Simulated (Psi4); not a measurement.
**C2H5NO (N-methylformamide) at HF/3-21G**

What is the energy change on altering one bond length of C2H5NO (N-methylformamide) at HF/3-21G? 

Program for the calculation: Psi4 1.11.

2 further runs of the same task are left out: 2 set aside as unsound or not needed.

## Step 1: The molecule

C2H5NO has 9 atoms, charge 0, and is taken as a singlet. SMILES: `CNC=O`. The shape is that of a PBE0-D4/def2-TZVP optimisation. This is one conformer, not always the lowest.

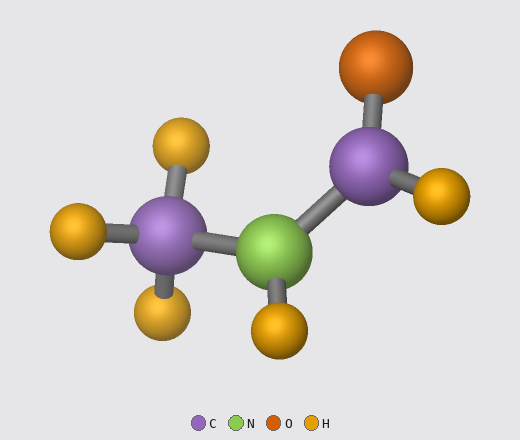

The structure, seen from a chosen angle (carbon purple, nitrogen green, oxygen orange, hydrogen amber).

## Step 2: Energy and forces at HF/3-21G

input.inp reads:

```
memory 1.6 GB

molecule mol {
  C     -0.320000     0.595900    -0.882400
  N     -0.338700    -0.404500     0.154300
  C      0.657300    -0.546900     1.055200
  O      1.660900     0.125800     1.103700
  H     -0.361800     0.139400    -1.874400
  H     -1.155500     1.292800    -0.777800
  H      0.613100     1.148900    -0.787900
  H     -1.123200    -1.028900     0.223800
  H      0.456500    -1.368700     1.768300
  units angstrom
  symmetry c1
  no_reorient
  no_com
}

set basis 3-21G
set reference rhf
set puream true
set e_convergence 1e-09
set d_convergence 1e-08
set scf_type pk

e, wfn = gradient("scf", return_wfn=True)
oeprop(wfn, "LOWDIN_CHARGES", "WIBERG_LOWDIN_INDICES", "MAYER_INDICES")
```

The run is started by

```bash
$ psi4 -n 1 input.inp input.out
```

input.out:

```text
Psi4 1.11 release

gradient() will perform analytic gradient computation.

   => Loading Basis Set <=

    Name: 3-21G
    Role: ORBITAL
    Keyword: BASIS

         ---------------------------------------------------------
                                   SCF
                              RHF Reference
                        1 Threads,   1525 MiB Core
         ---------------------------------------------------------

  ==> Geometry <==

    Molecular point group: c1
    Full point group: C1

    Geometry (in Angstrom), charge = 0, multiplicity = 1:

       Center              X                  Y                   Z               Mass
    ------------   -----------------  -----------------  -----------------  -----------------
         C           -0.320000000000     0.595900000000    -0.882400000000    12.000000000000
         N           -0.338700000000    -0.404500000000     0.154300000000    14.003074004430
         C            0.657300000000    -0.546900000000     1.055200000000    12.000000000000
         O            1.660900000000     0.125800000000     1.103700000000    15.994914619570
         H           -0.361800000000     0.139400000000    -1.874400000000     1.007825032230
         H           -1.155500000000     1.292800000000    -0.777800000000     1.007825032230
         H            0.613100000000     1.148900000000    -0.787900000000     1.007825032230
         H           -1.123200000000    -1.028900000000     0.223800000000     1.007825032230
         H            0.456500000000    -1.368700000000     1.768300000000     1.007825032230

  Running in c1 symmetry.

  Rotational constants: A =      0.66615  B =      0.17087  C =      0.13959 [cm^-1]
  Rotational constants: A =  19970.67004  B =   5122.56993  C =   4184.72392 [MHz]
  Nuclear repulsion =  122.004319125453534

  Charge       = 0
  Multiplicity = 1
  Electrons    = 32
  Nalpha       = 16
  Nbeta        = 16

  ==> Algorithm <==

  SCF Algorithm Type is PK.
  DIIS enabled.
  MOM disabled.
  Fractional occupation disabled.
  Guess Type is SAD.
  Energy threshold   = 1.00e-09
  Density threshold  = 1.00e-08
  Integral threshold = 1.00e-12

  ==> Primary Basis <==

  Basis Set: 3-21G
    Blend: 3-21G
    Number of shells: 30
    Number of basis functions: 46
    Number of Cartesian functions: 46
    Spherical Harmonics?: true
    Max angular momentum: 1

  ==> Integral Setup <==

  Using in-core PK algorithm.
   Calculation information:
      Number of atoms:                   9
      Number of AO shells:              30
      Number of primitives:             51
      Number of atomic orbitals:        46
      Number of basis functions:        46

      Integral cutoff                 1.00e-12
      Number of threads:                 1

  Performing in-core PK
  Using 1169642 doubles for integral storage.
  We computed 100070 shell quartets total.
  Whereas there are 108345 unique shell quartets.

  ==> DiskJK: Disk-Based J/K Matrices <==

    J tasked:                  Yes
    K tasked:                  Yes
    wK tasked:                  No
    Memory [MiB]:             1144
    Schwarz Cutoff:          1E-12

  Minimum eigenvalue in the overlap matrix is 2.2410323983E-02.
  Reciprocal condition number of the overlap matrix is 5.3522366855E-03.
    Using symmetric orthogonalization.

  ==> Pre-Iterations <==

  SCF Guess: Superposition of Atomic Densities via on-the-fly atomic UHF (no occupation information).

   -------------------------
    Irrep   Nso     Nmo
   -------------------------
     A         46      46
   -------------------------
    Total      46      46
   -------------------------

  ==> Iterations <==

                        Total Energy        Delta E     RMS |[F,P]|

   @RHF iter SAD:  -206.04826232240302   -2.06048e+02   0.00000e+00
   @RHF iter   1:  -206.69531856942595   -6.47056e-01   9.99853e-03 ADIIS/DIIS
   @RHF iter   2:  -206.75521398487535   -5.98954e-02   7.64701e-03 ADIIS/DIIS
   @RHF iter   3:  -206.79689587954513   -4.16819e-02   9.39359e-04 ADIIS/DIIS
   @RHF iter   4:  -206.79828360647451   -1.38773e-03   3.76825e-04 ADIIS/DIIS
   @RHF iter   5:  -206.79850415169963   -2.20545e-04   1.11116e-04 ADIIS/DIIS
   @RHF iter   6:  -206.79855574178134   -5.15901e-05   4.89805e-05 DIIS
   @RHF iter   7:  -206.79856273191851   -6.99014e-06   1.68010e-05 DIIS
   @RHF iter   8:  -206.79856337696665   -6.45048e-07   3.93374e-06 DIIS
   @RHF iter   9:  -206.79856341747919   -4.05125e-08   1.11558e-06 DIIS
   @RHF iter  10:  -206.79856342047705   -2.99787e-09   2.95185e-07 DIIS
   @RHF iter  11:  -206.79856342066188   -1.84826e-10   4.33777e-08 DIIS
   @RHF iter  12:  -206.79856342066708   -5.20117e-12   8.59859e-09 DIIS
  Energy and wave function converged.

  ==> Post-Iterations <==

    Orbital Energies [Eh]
    ---------------------

    Doubly Occupied:

       1A    -20.420362     2A    -15.509194     3A    -11.295463
       4A    -11.204175     5A     -1.393082     6A     -1.233548
       7A     -0.965411     8A     -0.798813     9A     -0.746189
      10A     -0.633447    11A     -0.625431    12A     -0.582832
      13A     -0.543837    14A     -0.531909    15A     -0.414633
      16A     -0.379417

    Virtual:

      17A      0.214472    18A      0.257138    19A      0.302364
      20A      0.321093    21A      0.348417    22A      0.354651
      23A      0.423610    24A      0.537323    25A      0.606610
      26A      0.911317    27A      0.912396    28A      0.954747
      29A      1.020585    30A      1.069325    31A      1.144697
      32A      1.187352    33A      1.280184    34A      1.302086
      35A      1.337867    36A      1.415279    37A      1.492449
      38A      1.531307    39A      1.754781    40A      1.907428
      41A      1.930730    42A      1.962402    43A      2.049789
      44A      2.113734    45A      2.893479    46A      3.582084

    Final Occupation by Irrep:
              A
    DOCC [    16 ]
    NA   [    16 ]
    NB   [    16 ]

  @RHF Final Energy:  -206.79856342066708

   => Energetics <=

    Nuclear Repulsion Energy =            122.0043191254535344
    One-Electron Energy =                -523.0502739836174442
    Two-Electron Energy =                 194.2473914374968160
    Total Energy =                       -206.7985634206670795

Computation Completed

Properties will be evaluated at   0.000000,   0.000000,   0.000000 [a0]

Properties computed using the SCF density matrix

 Multipole Moments:

 ------------------------------------------------------------------------------------
     Multipole            Electronic (a.u.)      Nuclear  (a.u.)        Total (a.u.)
 ------------------------------------------------------------------------------------

 L = 1.  Multiply by 2.5417464519 to convert [e a0] to [Debye]
 Dipole X            :        -22.8650821           21.4846743           -1.3804079
 Dipole Y            :          1.9685140           -2.5465949           -0.5780809
 Dipole Z            :        -18.3802557           17.9495636           -0.4306921
 Magnitude           :                                                    1.5573051

 ------------------------------------------------------------------------------------

	total time  =          1 seconds =       0.02 minutes

         ------------------------------------------------------------
                                   SCF GRAD
         ------------------------------------------------------------

  ==> Geometry <==

    Molecular point group: c1
    Full point group: C1

    Geometry (in Angstrom), charge = 0, multiplicity = 1:

       Center              X                  Y                   Z               Mass
    ------------   -----------------  -----------------  -----------------  -----------------
         C           -0.320000000000     0.595900000000    -0.882400000000    12.000000000000
         N           -0.338700000000    -0.404500000000     0.154300000000    14.003074004430
         C            0.657300000000    -0.546900000000     1.055200000000    12.000000000000
         O            1.660900000000     0.125800000000     1.103700000000    15.994914619570
         H           -0.361800000000     0.139400000000    -1.874400000000     1.007825032230
         H           -1.155500000000     1.292800000000    -0.777800000000     1.007825032230
         H            0.613100000000     1.148900000000    -0.787900000000     1.007825032230
         H           -1.123200000000    -1.028900000000     0.223800000000     1.007825032230
         H            0.456500000000    -1.368700000000     1.768300000000     1.007825032230

  Nuclear repulsion =  122.004319125453534

  ==> Basis Set <==

  Basis Set: 3-21G
    Blend: 3-21G
    Number of shells: 30
    Number of basis functions: 46
    Number of Cartesian functions: 46
    Spherical Harmonics?: true
    Max angular momentum: 1

  ==> DirectJKGrad: Integral-Direct SCF Gradients <==

    Gradient:                    1
    J tasked:                  Yes
    K tasked:                  Yes
    wK tasked:                  No
    Integrals threads:           1
    Schwarz Cutoff:          1E-12

  -Total Gradient:
     Atom            X                  Y                   Z
    ------   -----------------  -----------------  -----------------
       1       -0.002266397039    -0.013655352793     0.012635269477
       2        0.009360431872     0.017439763640    -0.011412364811
       3        0.007449829855     0.013301957211    -0.008347222383
       4       -0.007355644920    -0.004595775685    -0.000689010685
       5       -0.000038535952    -0.002980649018    -0.005468593073
       6       -0.004776230764     0.003924225269     0.001063945330
       7        0.005925595932     0.003176290942     0.000943704905
       8       -0.005274006150    -0.006062133599     0.002462355526
       9       -0.003025042834    -0.010548325968     0.008811915714

	total time  =          0 seconds =       0.00 minutes

Properties will be evaluated at   0.000000,   0.000000,   0.000000 [a0]
OEProp: No title given, name of density matrix used for the following properties is 'SCF density'
  Lowdin Charges: (a.u.)
   Center  Symbol    Alpha    Beta     Spin     Total
       1     C     3.05973  3.05973  0.00000 -0.11946
       2     N     3.66905  3.66905  0.00000 -0.33811
       3     C     2.86965  2.86965  0.00000  0.26071
       4     O     4.17149  4.17149  0.00000 -0.34298
       5     H     0.45879  0.45879  0.00000  0.08243
       6     H     0.45892  0.45892  0.00000  0.08215
       7     H     0.44126  0.44126  0.00000  0.11748
       8     H     0.39452  0.39452  0.00000  0.21095
       9     H     0.47658  0.47658  0.00000  0.04683

  Total alpha = 16.00000, Total beta = 16.00000, Total charge =  0.00000

  Mayer Bond Indices:

  Irrep: 1 Size: 9 x 9

                 1                   2                   3                   4                   5

    1     0.00000000000000     0.82192840914620    -0.01457684757347     0.00247875158690     0.91833588504123
    2     0.82192840914620     0.00000000000000     0.94964985488476     0.10464246404455    -0.00539552168866
    3    -0.01457684757347     0.94964985488476     0.00000000000000     1.74921173618438     0.00534067824077
    4     0.00247875158690     0.10464246404455     1.74921173618438     0.00000000000000     0.00210183051184
    5     0.91833588504123    -0.00539552168866     0.00534067824077     0.00210183051184     0.00000000000000
    6     0.91780995700596    -0.00524031379207     0.00540021946325     0.00215304732631    -0.00341574359708
    7     0.90289987096303    -0.00781737899442    -0.00427722309080     0.02666934633659    -0.00577519118179
    8    -0.00520265031971     0.84354114624523    -0.00389378826898     0.00928322213894    -0.00017844503179
    9     0.00649201512766    -0.00496982521973     0.86895244140636     0.04073572223063     0.00036889112049

                 6                   7                   8                   9

    1     0.91780995700596     0.90289987096303    -0.00520265031971     0.00649201512766
    2    -0.00524031379207    -0.00781737899442     0.84354114624523    -0.00496982521973
    3     0.00540021946325    -0.00427722309080    -0.00389378826898     0.86895244140636
    4     0.00215304732631     0.02666934633659     0.00928322213894     0.04073572223063
    5    -0.00341574359708    -0.00577519118179    -0.00017844503179     0.00036889112049
    6     0.00000000000000    -0.00576209071956    -0.00017198612983     0.00037089234509
    7    -0.00576209071956     0.00000000000000     0.00592987352806     0.00138831397671
    8    -0.00017198612983     0.00592987352806     0.00000000000000    -0.00092438578784
    9     0.00037089234509     0.00138831397671    -0.00092438578784     0.00000000000000

  Atomic Valences:

 #  #
 Irrep: 1
      1:    3.550165390977807
      2:    2.696338834625857
      3:    3.555807071246269
      4:    1.937276120360148
      5:    0.911382383415011
      6:    0.911143981902069
      7:    0.913255520817831
      8:    0.848382986374080
      9:    0.912414065199367

  Wiberg Bond Indices using Orthogonal Lowdin Orbitals:

  Irrep: 1 Size: 9 x 9

                 1                   2                   3                   4                   5

    1     0.00000000000000     1.01548929456296     0.03468231459887     0.01264594478396     0.96782640073515
    2     1.01548929456296     0.00000000000000     1.23930779659408     0.21089397525063     0.01895205527972
    3     0.03468231459887     1.23930779659408     0.00000000000000     2.00773682835930     0.00786027535677
    4     0.01264594478396     0.21089397525063     2.00773682835930     0.00000000000000     0.00263937392482
    5     0.96782640073515     0.01895205527972     0.00786027535677     0.00263937392482     0.00000000000000
    6     0.96756569017552     0.01928369959174     0.00781349209047     0.00275857176036     0.00667190854937
    7     0.95817884785182     0.00927287905259     0.00607950460167     0.01639203775389     0.00761353313759
    8     0.01748314533273     0.90309173615237     0.03125582706919     0.00985034412471     0.00098376553456
    9     0.01330574401456     0.02270135912584     0.90624721741452     0.06687751026133     0.00021757053008

                 6                   7                   8                   9

    1     0.96756569017552     0.95817884785182     0.01748314533273     0.01330574401456
    2     0.01928369959174     0.00927287905259     0.90309173615237     0.02270135912584
    3     0.00781349209047     0.00607950460167     0.03125582706919     0.90624721741452
    4     0.00275857176036     0.01639203775389     0.00985034412471     0.06687751026133
    5     0.00667190854937     0.00761353313759     0.00098376553456     0.00021757053008
    6     0.00000000000000     0.00755790242624     0.00091153525570     0.00021076179637
    7     0.00755790242624     0.00000000000000     0.00974395475956     0.00211431613279
    8     0.00091153525570     0.00974395475956     0.00000000000000     0.00348893269113
    9     0.00021076179637     0.00211431613279     0.00348893269113     0.00000000000000

  Atomic Valences:

 #  #
 Irrep: 1
      1:    3.987177382055583
      2:    3.438992795609929
      3:    4.240983256084880
      4:    2.329794586218990
      5:    1.012764883048059
      6:    1.012773561645769
      7:    1.016952975716142
      8:    0.976809240919939
      9:    1.015163411966615

    Psi4 run time: 0:00:00.84
```

Run time: 1.8 s. Hardware: 1 thread of Intel Xeon Platinum 8488C (Sapphire Rapids), shared host; peak memory 0.19 GiB.

(Part 1 of 2 ends here.)
